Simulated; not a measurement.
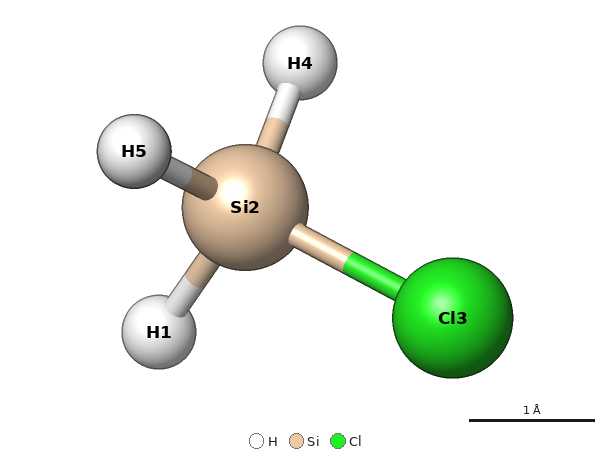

Numbered structure. The computed structure is the end point of a PBE0-D4/def2-TZVP optimisation.

Which atoms are bonded, and how long are the bonds?

```json
{"bond": "H1–Si2", "length (Å)": "1.481"}
{"bond": "Si2–Cl3", "length (Å)": "2.054"}
{"bond": "Si2–H4", "length (Å)": "1.481"}
{"bond": "Si2–H5", "length (Å)": "1.481"}
```

The PBE0-D4/def2-TZVP relaxation behind this (5 atoms in its input) took 2.2 s (wall time) on 4 threads (processor not recorded). The program was a development build.
